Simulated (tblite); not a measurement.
# Run report: C5H7AlFN, molecular dynamics (part 1 of 3)

System: C5H7AlFN.
Method: GFN2-xTB Langevin dynamics, gas phase (tblite 0.8.0).

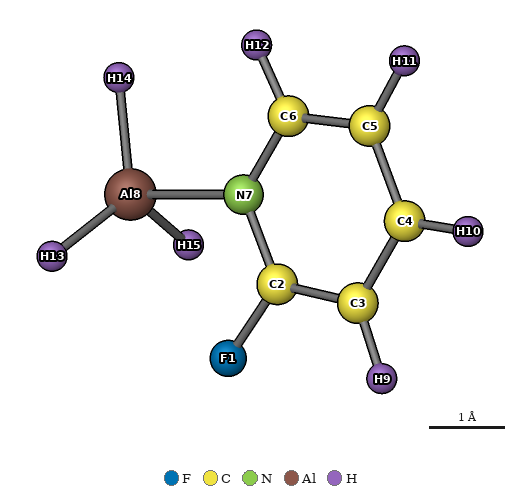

Fig. 1: The starting structure (ball-and-stick view, seen at an oblique angle; atoms are numbered from 1 in the order of the input). Sticks mark near contacts.

**The input**
```
{"job": {"kind": "md", "xc": "GFN2-xTB", "basis": "xTB", "temperature": 600, "steps": 2000, "every": 50}, "charge": 0, "multiplicity": 1}
F      0.495015    -2.168505    -0.162889
C     -0.172965    -1.028539    -0.094191
C     -1.557490    -1.016511    -0.089306
C     -2.174218     0.222366    -0.015399
C     -1.391667     1.369138     0.048490
C     -0.016114     1.235277     0.037810
N      0.575189     0.050468    -0.032862
Al     2.550532    -0.343205     0.049069
H     -2.112697    -1.938794    -0.140703
H     -3.251250     0.290253    -0.005884
H     -1.842969     2.346213     0.105952
H      0.662319     2.074846     0.085908
H      2.715797    -1.074024    -1.329207
H      2.984982     1.166640     0.139049
H      2.531122    -1.177632     1.382250
```

The first line tells a small driver script what to run in tblite; the rest is the geometry in Å.

Machine: 1 CPU thread, shared host.

Launch command:
```bash
OMP_NUM_THREADS=1 python <driver script> task.json out
```

**Log**
```
t/fs     T/K      E/eV
    0.0   478.5   -626.44009
   25.0   256.1   -625.75331
   50.0   444.2   -626.06995
   75.0   338.4   -625.79619
  100.0   343.3   -625.65983
  125.0   446.2   -625.60308
  150.0   549.3   -625.77980
  175.0   578.2   -625.43797
  200.0   475.5   -625.13599
  225.0   583.1   -625.34381
  250.0   580.4   -625.32017
  275.0   770.1   -625.57730
  300.0   611.7   -624.97220
  325.0   530.8   -625.44849
  350.0   488.3   -625.25770
  375.0   592.9   -625.38320
  400.0   993.6   -625.69810
  425.0   934.3   -625.34842
  450.0   780.6   -625.05296
  475.0   693.0   -624.97163
  500.0   796.1   -625.12706
  525.0   635.7   -625.07765
  550.0   619.8   -625.35824
  575.0   683.8   -625.54881
  600.0   608.0   -625.49297
  625.0   589.4   -625.30893
  650.0   729.6   -625.58995
  675.0   715.2   -625.24176
  700.0   867.4   -625.50933
  725.0   526.2   -625.29335
  750.0   777.4   -625.45559
  775.0   776.4   -625.56169
  800.0   581.8   -625.57598
  825.0   737.2   -625.60360
  850.0   701.7   -625.62849
  875.0   474.4   -625.41713
  900.0   522.3   -625.70022
  925.0   383.2   -625.58766
  950.0   648.7   -625.61600
  975.0   484.1   -625.47309
 1000.0   527.8   -625.47946
```

**Trajectory as extended XYZ (Å, eV, eV/Å), 41 frames, from step=0 to step=40**
```
15
Properties=species:S:1:pos:R:3:forces:R:3 step=0 time_fs=0.0 energy=-626.44009 temperature=478.5
F     0.4950   -2.1685   -0.1629    0.0037   0.0020   0.0051
C    -0.1730   -1.0285   -0.0942   -0.0042  -0.0041   0.0019
C    -1.5575   -1.0165   -0.0893   -0.0022  -0.0001  -0.0050
C    -2.1742    0.2224   -0.0154    0.0001  -0.0015   0.0047
C    -1.3917    1.3691    0.0485   -0.0006  -0.0006  -0.0035
C    -0.0161    1.2353    0.0378    0.0003   0.0016  -0.0014
N     0.5752    0.0505   -0.0329   -0.0077  -0.0023  -0.0010
Al    2.5505   -0.3432    0.0491   -0.0001  -0.0033   0.0026
H    -2.1127   -1.9388   -0.1407    0.0047   0.0030   0.0009
H    -3.2513    0.2903   -0.0059    0.0021   0.0057  -0.0030
H    -1.8430    2.3462    0.1060   -0.0046  -0.0040   0.0017
H     0.6623    2.0748    0.0859    0.0060   0.0027   0.0032
H     2.7158   -1.0740   -1.3292    0.0013  -0.0021  -0.0024
H     2.9850    1.1666    0.1390   -0.0017   0.0034   0.0006
H     2.5311   -1.1776    1.3822    0.0029  -0.0003  -0.0044
15
Properties=species:S:1:pos:R:3:forces:R:3 step=1 time_fs=25.0 energy=-625.75331 temperature=256.1
F     0.5106   -2.1651   -0.1911   -0.8165   1.2590  -0.0365
C    -0.1776   -0.9862   -0.1513   -0.7416  -1.8823  -0.1724
C    -1.6130   -1.0077   -0.1849    0.9165  -0.9147   1.3270
C    -2.1768    0.2055    0.1266    0.2147   1.4434  -0.4474
C    -1.4104    1.3925    0.1148   -0.1176  -0.3855   0.1974
C    -0.0506    1.2361   -0.0847    0.9638   2.8770   0.6576
N     0.5770    0.0864   -0.0709   -0.4308  -1.2372  -0.7419
Al    2.5565   -0.3886    0.0602    0.3155  -0.1121   1.2536
H    -2.2874   -1.9188   -0.0880    1.4678   1.0476  -0.5427
H    -3.2244    0.3159    0.2935   -0.5077  -0.1728   0.0687
H    -1.8488    2.3763    0.3605    0.3129  -0.7996  -0.4388
H     0.6649    2.1345   -0.1212   -1.0933  -1.2325   0.0978
H     2.7993   -1.1601   -1.2287   -0.0199  -0.1300  -0.4868
H     3.2457    1.1109    0.1849   -0.5349  -0.5641  -0.0162
H     2.3828   -1.4036    1.4668    0.0712   0.8040  -0.7193
15
Properties=species:S:1:pos:R:3:forces:R:3 step=2 time_fs=50.0 energy=-626.06995 temperature=444.2
F     0.4136   -2.1325   -0.2417   -0.2799   0.7603  -0.4042
C    -0.2461   -0.9508   -0.2197   -0.0031  -1.8470   0.4925
C    -1.6297   -0.9657   -0.0903   -0.0929  -0.8870  -0.5190
C    -2.2378    0.2323    0.1214   -0.4953   2.5004  -0.1162
C    -1.4428    1.4083    0.1905   -0.2849  -0.4790  -0.3935
C    -0.0812    1.2388    0.0462    0.0795   1.9691  -0.4011
N     0.5038    0.1089   -0.1968    0.6298  -1.7827   0.3218
Al    2.4930   -0.3734    0.0911   -0.3248  -0.5841   0.4826
H    -2.2225   -1.8614   -0.2837    0.4157   0.1585   0.3748
H    -3.3238    0.3918    0.1597    0.5291  -0.4709   0.0619
H    -1.8501    2.4237    0.1877    0.0214  -0.6393   0.4119
H     0.6732    2.0139   -0.0073   -0.3770   0.5763   0.2552
H     2.8681   -1.1506   -1.1940   -0.0296  -0.1699  -0.0937
H     2.8371    1.1093    0.0950    0.2257   0.6022   0.0932
H     2.3461   -1.1467    1.5438   -0.0138   0.2930  -0.5662
15
Properties=species:S:1:pos:R:3:forces:R:3 step=3 time_fs=75.0 energy=-625.79619 temperature=338.4
F     0.3528   -2.1408   -0.3435   -0.6764   0.6321   0.0684
C    -0.3345   -0.9820   -0.2148    0.0434  -1.7629   0.1422
C    -1.6891   -0.9219   -0.0189   -0.7039   1.1152  -0.7307
C    -2.3438    0.3145   -0.0029    0.7760   0.0179   1.5606
C    -1.5193    1.4090    0.2172   -0.5610   1.1653  -0.4079
C    -0.1708    1.2311    0.0336   -0.6197  -0.8680   0.2508
N     0.4071    0.0697   -0.1886    0.8423   0.2173  -0.5219
Al    2.4013   -0.3059    0.1259    0.1421  -0.2497  -0.6428
H    -2.3267   -1.7219    0.0898   -0.7773  -2.0199  -0.1013
H    -3.4058    0.3952    0.1953    0.1380  -0.1744  -0.3290
H    -1.9098    2.4084    0.4913    0.2529  -0.7738  -0.4154
H     0.5891    1.8926    0.1780    1.4303   2.4804   0.3445
H     3.0247   -1.1561   -1.0333   -0.1808   0.1045  -0.0657
H     2.7974    1.1606    0.2722    0.0787   0.5681  -0.0517
H     2.0601   -1.0321    1.3908   -0.1846  -0.4522   0.9002
15
Properties=species:S:1:pos:R:3:forces:R:3 step=4 time_fs=100.0 energy=-625.65983 temperature=343.3
F     0.2181   -2.0392   -0.4016    0.5887  -0.3196   0.1340
C    -0.3934   -0.8900   -0.1207   -0.6150  -2.7847  -1.1471
C    -1.7651   -0.9827   -0.1137   -1.4011   0.4136   0.7180
C    -2.3548    0.2760    0.0934    0.8516  -0.3370  -1.2240
C    -1.5268    1.4044    0.0944    0.3813  -0.4604   0.9227
C    -0.1550    1.3386    0.1077    0.1758  -0.8615  -1.5860
N     0.3552    0.1313   -0.1727    2.0338   1.9852   1.2784
Al    2.3289   -0.2134    0.2124    0.3862   0.6017   0.1754
H    -2.2428   -2.0005   -0.2249    0.3820   1.5837   0.2448
H    -3.3804    0.5059   -0.0525   -0.7923  -0.3748   0.3143
H    -1.9192    2.3545    0.2189   -1.0713   1.5079   0.1368
H     0.5673    2.1471   -0.0301   -0.4683  -0.1468   0.4521
H     2.5816   -0.7325   -1.2226    0.1941   0.0340  -0.2439
H     2.9630    1.2452    0.7979   -0.5467  -0.6510  -0.4593
H     2.1361   -1.2595    1.3278   -0.0988  -0.1902   0.2838
15
Properties=species:S:1:pos:R:3:forces:R:3 step=5 time_fs=125.0 energy=-625.60308 temperature=446.2
F     0.2224   -2.1249   -0.3238   -0.3687   1.9279   0.0119
C    -0.3739   -0.8776   -0.2417   -1.1973  -2.2819   0.8872
C    -1.7573   -0.8528   -0.1382   -0.4259   1.6311  -0.1910
C    -2.4596    0.3659    0.0272    0.6699  -0.3174   0.2599
C    -1.7147    1.5518    0.0929    1.4370  -2.0137  -0.6104
C    -0.3165    1.3321    0.0162    0.3888   2.4430   2.0212
N     0.3178    0.1587    0.0659    0.6898   1.7019  -1.1877
Al    2.2693   -0.1840    0.2757   -0.2465   1.1772   0.8283
H    -2.2379   -1.7726   -0.1154   -0.9932  -1.2939  -0.2050
H    -3.5325    0.3977    0.2199    0.3677  -0.2703  -0.2058
H    -2.1456    2.5183    0.2407    0.0144   0.1540  -0.1338
H     0.3509    2.2542    0.2985   -0.8816  -1.8205  -0.7463
H     2.5840   -0.3645   -1.2068    0.1807  -0.1960  -0.4339
H     2.3173    1.4317    0.8980    0.2771  -0.8589  -0.2241
H     2.2989   -1.3609    1.3112    0.0879   0.0172  -0.0705
15
Properties=species:S:1:pos:R:3:forces:R:3 step=6 time_fs=150.0 energy=-625.77980 temperature=549.3
F     0.2275   -1.9896   -0.3243   -0.7478   0.4044   0.3545
C    -0.5523   -0.9102   -0.0832    1.4980   0.0867  -1.2678
C    -1.9320   -0.9456   -0.1755    0.9819   0.8884   0.5775
C    -2.4878    0.3137   -0.0833    0.7730   1.4677  -0.2314
C    -1.7203    1.4981    0.0436   -0.8525   0.2854  -0.2087
C    -0.3299    1.3791    0.1817   -1.7688   0.2915  -0.6801
N     0.2038    0.1987   -0.0376   -0.0274  -1.2003   1.5899
Al    2.1824   -0.2355    0.4062    0.5335   0.3776   0.6056
H    -2.5251   -1.8167   -0.2677   -0.1491  -0.6115  -0.0344
H    -3.5234    0.4528   -0.2042   -1.0816  -0.0558  -0.0411
H    -2.2874    2.4848   -0.0646    1.1136  -1.4109   0.5392
H     0.3093    2.2267    0.3594    0.2550  -0.0586  -0.1045
H     2.3789   -0.3300   -1.0712    0.2848   0.0594  -1.0589
H     2.7022    1.0875    1.2603   -0.5719  -0.4258  -0.3507
H     2.4208   -1.5791    1.1339   -0.2408  -0.0983   0.3109
15
Properties=species:S:1:pos:R:3:forces:R:3 step=7 time_fs=175.0 energy=-625.43797 temperature=578.2
F     0.1909   -1.9311   -0.3863    0.1296  -1.1967   0.3461
C    -0.5176   -0.8895   -0.0676    1.0725   1.2542   0.5505
C    -1.8664   -0.8238   -0.1426   -2.8630  -2.9624  -2.0422
C    -2.5622    0.3515   -0.2461    2.0528   1.1024   1.7009
C    -1.7453    1.4307    0.0983   -0.7787   1.9027  -0.7962
C    -0.3400    1.3517    0.1706   -2.8735  -1.6183   0.8492
N     0.2342    0.1628    0.2359   -0.0962   0.2964  -1.3309
Al    2.1533   -0.2916    0.4726   -0.7006  -1.7980  -1.1797
H    -2.5146   -1.7065   -0.4345    1.2969   0.4657   0.4688
H    -3.6000    0.4225   -0.4374   -0.5378   0.0325   0.0233
H    -2.2706    2.4119    0.1892    0.8508  -0.5967  -0.2774
H     0.1892    2.2323    0.2638    1.3177   1.2030   0.4199
H     2.3763   -0.7698   -1.0745    0.1975   0.2954   0.4729
H     2.3111    1.0522    0.9676    0.7872   1.8840   0.6021
H     1.9200   -1.3707    1.5583    0.1448  -0.2642   0.1927
15
Properties=species:S:1:pos:R:3:forces:R:3 step=8 time_fs=200.0 energy=-625.13599 temperature=475.5
F     0.1787   -2.0297   -0.4135    0.9862  -0.2588   0.1389
C    -0.4995   -0.9546   -0.1653   -1.7990   2.7513  -0.4801
C    -1.8554   -0.8806   -0.4695   -0.7579   1.6680   1.5367
C    -2.4957    0.3617   -0.1225   -1.0226  -0.1884  -2.4494
C    -1.8090    1.5921   -0.0085    1.1362  -3.3315   1.7175
C    -0.4821    1.3757    0.4291    0.2649   1.0018  -1.2825
N     0.0933    0.1861    0.2359    1.2407  -0.7271   0.7814
Al    2.0932   -0.3531    0.5252    1.1056  -0.5710  -1.0915
H    -2.4904   -1.6900   -0.7871    0.2441  -0.1911   0.1208
H    -3.6168    0.3696   -0.3058    1.4122   0.1251   0.3059
H    -2.2595    2.5278    0.0418   -0.7173   1.0558   0.0859
H     0.1615    2.2999    0.7547   -0.8142  -2.1187  -0.5677
H     3.0138   -0.8702   -0.8393   -0.9509  -0.1127   0.6654
H     2.5687    1.0712    0.5878   -0.1000   0.8753   0.4564
H     1.9177   -1.3650    1.7027   -0.2280   0.0221   0.0625
15
Properties=species:S:1:pos:R:3:forces:R:3 step=9 time_fs=225.0 energy=-625.34381 temperature=583.1
F     0.1346   -1.8915   -0.4521    1.2401  -3.6491  -0.8719
C    -0.5666   -0.8414   -0.3899   -0.9558   1.1434   2.0105
C    -1.9375   -0.8653   -0.6299    1.4123   3.8180   0.9131
C    -2.5788    0.4072   -0.4089    1.0933  -0.1158   0.6028
C    -1.8244    1.4539    0.1940    2.2559  -1.4551  -1.0564
C    -0.3660    1.2271    0.4001   -2.9568   1.8573   0.6226
N     0.1955    0.0659    0.2563   -1.4831   0.6717  -1.7587
Al    2.0945   -0.4292    0.5583   -0.0387   0.1290   0.6844
H    -2.4162   -1.7171   -0.9606   -0.7528  -1.2182  -0.7440
H    -3.6317    0.4718   -0.7145    0.5674   0.2966   0.5045
H    -2.1299    2.4797    0.3947   -0.3664  -0.6346  -0.1997
H     0.2471    2.0761    0.7600   -0.3796  -0.7628  -0.0706
H     2.5392   -1.3793   -0.6797    0.0869   0.4883   0.3512
H     2.4538    1.1995    0.6799    0.0982  -0.7029  -0.2478
H     1.7286   -1.1089    2.0459    0.1792   0.1341  -0.7400
15
Properties=species:S:1:pos:R:3:forces:R:3 step=10 time_fs=250.0 energy=-625.32017 temperature=580.4
F    -0.0061   -2.1652   -0.6852   -0.7217   2.0240   0.7449
C    -0.6161   -0.9824   -0.3542    0.8799   2.4326  -0.7578
C    -1.9180   -0.6982   -0.7249   -0.8584  -1.2181  -0.7158
C    -2.5260    0.5550   -0.4748    3.0331  -1.5441   1.0005
C    -1.8389    1.4800    0.2857    2.8134  -1.0967   0.4794
C    -0.4443    1.2150    0.6133   -2.9685  -2.9400  -3.0856
N     0.1239    0.0978    0.0627   -0.2715  -1.1733   1.9191
Al    2.0564   -0.4691    0.6033   -0.1414   0.9607  -0.0218
H    -2.4402   -1.5335   -1.2605    0.1395   1.0061   0.6176
H    -3.4862    0.6960   -0.7672   -2.4422   0.4756  -0.8342
H    -2.2695    2.3739    0.6300   -0.4679   0.8175   0.2454
H     0.1512    1.7880    1.2362    1.0578   1.0147   0.4956
H     2.5665   -1.4342   -0.4798    0.1835  -0.0181  -0.2162
H     2.5389    1.2270    0.4869   -0.2498  -1.0605   0.2347
H     1.6641   -1.2237    1.9624    0.0143   0.3198  -0.1057
15
Properties=species:S:1:pos:R:3:forces:R:3 step=11 time_fs=275.0 energy=-625.57730 temperature=770.1
F    -0.2075   -2.1149   -0.7335   -0.0436   0.6499  -0.6888
C    -0.6905   -0.8514   -0.6308    1.9480  -1.2381   2.8914
C    -1.9976   -0.6048   -0.8930    0.3697  -0.2332  -0.4198
C    -2.4733    0.6126   -0.3796   -4.3332  -3.2628  -4.3544
C    -1.7230    1.3813    0.3315    2.7045   3.6580   3.1088
C    -0.3970    1.0385    0.5958    0.7885  -0.7413   0.5889
N     0.1115   -0.1244    0.2119   -1.6008   0.4365  -2.0508
Al    1.9998   -0.5729    0.6587    0.6013   0.7496  -0.7217
H    -2.4977   -1.3960   -1.4539   -0.3055   0.7300   0.1568
H    -3.4950    0.8283   -0.7746    0.6518   0.2255   0.9861
H    -2.1008    2.2917    0.7993    0.0913  -0.1186  -0.2797
H     0.2991    1.5957    1.2305   -0.3908   0.0153  -0.2470
H     2.6647   -1.4981   -0.4210   -0.2142  -0.1214   0.1551
H     2.5618    0.9526    0.5023   -0.2260  -0.3245   0.0981
H     1.4596   -0.9663    2.0148   -0.0409  -0.4250   0.7770
15
Properties=species:S:1:pos:R:3:forces:R:3 step=12 time_fs=300.0 energy=-624.97220 temperature=611.7
F    -0.2627   -2.0926   -0.9166   -0.7928  -0.8410  -0.6082
C    -0.8422   -0.9626   -0.5424    4.2635  -0.2289   0.9292
C    -1.9847   -0.4814   -1.0314    0.6729   2.4400   3.0268
C    -2.3322    0.7387   -0.3693   -7.3939  -4.0497  -6.2694
C    -1.5402    1.3864    0.3432    5.0181   5.4064   5.1593
C    -0.2828    0.9234    0.6599    2.3454  -2.4919  -1.1285
N     0.0868   -0.2939    0.1940   -2.0354   1.7045   0.6608
Al    1.9483   -0.7202    0.7801    0.0851  -0.1100   0.1844
H    -2.4335   -1.0473   -1.7173   -2.2950  -1.5134  -2.2861
H    -3.3735    1.1251   -0.6249    1.3152  -0.3099   0.2886
H    -1.6758    2.3909    0.7318   -0.7458  -0.0305   0.0100
H     0.5943    1.4290    1.0728   -0.6340   0.1346   0.2561
H     2.1374   -1.8867   -0.1603    0.4168  -0.3572  -0.4948
H     2.6778    0.6450    0.6469    0.0495   0.3190  -0.2827
H     1.7195   -1.0589    2.2490   -0.2697  -0.0720   0.5544
```

Timing: the tblite run behind this (15 atoms in its input) took 16 s of wall time on one thread of Intel Xeon at 2.6 GHz, with a peak memory of 0.18 GiB. The machine was shared with other jobs.
